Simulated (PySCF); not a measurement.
## Run report: CH8MgSi, single-point calculation

- system: CH8MgSi
- method: RKS PBE-D4/def2-SVP, density fitting (PySCF 2.14.0)

The geometry is a transition state. The reaction was set up to form Mg1–H5 and Si2–H4 and to break Mg1–Si2 and H4–H5 (atoms counted from 1 in the order of the input); sticks are drawn by distance alone. The geometry comes from this level: PBE0-D4/def2-TZVP.

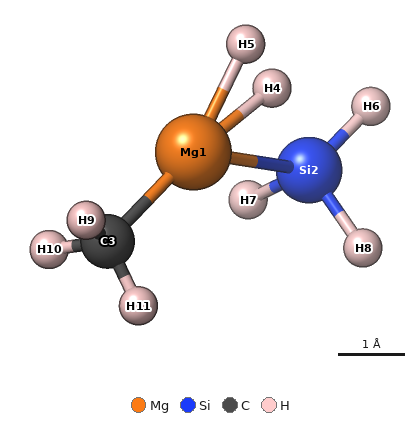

Figure 1. The structure as given in the input (ball-and-stick view, seen at a tilt; atoms are numbered from 1 in the order of the input). Sticks mark near contacts.

## Input
```python
import json, numpy as np
from pyscf import gto, scf, dft, mp, cc
EV, BOHR = 27.211386245988, 0.529177210903
mol = gto.M(atom="""
Mg -0.876530 0.206400 -0.014499
Si 1.612901 0.016930 1.352872
C -1.372207 -0.264846 -1.969712
H -0.179534 0.534963 1.612680
H -1.268379 0.816229 1.667175
H 1.988220 0.358153 2.756236
H 2.515537 0.815014 0.466060
H 1.964513 -1.424085 1.157508
H -2.454609 -0.336274 -2.104197
H -0.999088 0.497714 -2.659307
H -0.930825 -1.220299 -2.264817
""", basis="def2-svp", charge=0, spin=0, max_memory=8670, verbose=0)
def mean_field(mol, dm=None):
    mf = dft.RKS(mol, xc="pbe").density_fit()
    mf.conv_tol = 1e-9; mf.grids.level = 4
    mf.kernel(dm0=dm)
    if not mf.converged: mf = mf.newton().run(mf.mo_coeff, mf.mo_occ)
    assert mf.converged
    return mf
def d4(mol):
    from pyscf.dispersion.dftd4 import DFTD4Dispersion
    real = gto.M(atom=[(mol.atom_pure_symbol(i), mol.atom_coord(i)) for i in range(11)], unit='B', charge=mol.charge, spin=None, basis='def2-svp', verbose=0)
    r = DFTD4Dispersion(real, xc="pbe", atm=True).get_dispersion(grad=True); return r["energy"], r["gradient"]
def energy_and_gradient(mol, dm=None):
    mf = mean_field(mol, dm); e, g = d4(mol)
    return mf, (mf.e_tot + e) * EV, (mf.nuc_grad_method().kernel()[:11] + g) * EV / BOHR
out = {}
mf = mean_field(mol); e = d4(mol)[0]
out.update(energy=(mf.e_tot + e) * EV, converged=True, dispersion=e * EV)
out['s2'] = mf.spin_square()[0]; out['nelec'] = mol.nelec
print(f"Total energy {out['energy']:.6f} eV, <S^2> {out['s2']:.4f}")
json.dump(out, open("out.json", "w"), default=float)
```

Machine: 4 threads of Intel Xeon, 31 GiB of memory available, shared host.

Run as:
```bash
OMP_NUM_THREADS=4 python run.py
```

## Log
```
Total energy -14472.428364 eV, <S^2> 0.0000
```

## Summary

```json
{"quantity": "outcome", "value": "converged"}
{"quantity": "total energy", "value": "−14472.4284 eV"}
{"quantity": "dispersion energy", "value": "−0.1651 eV"}
{"quantity": "wall time", "value": "3 s (CPU time 9.5 s)"}
{"quantity": "peak memory", "value": "0.39 GiB"}
```
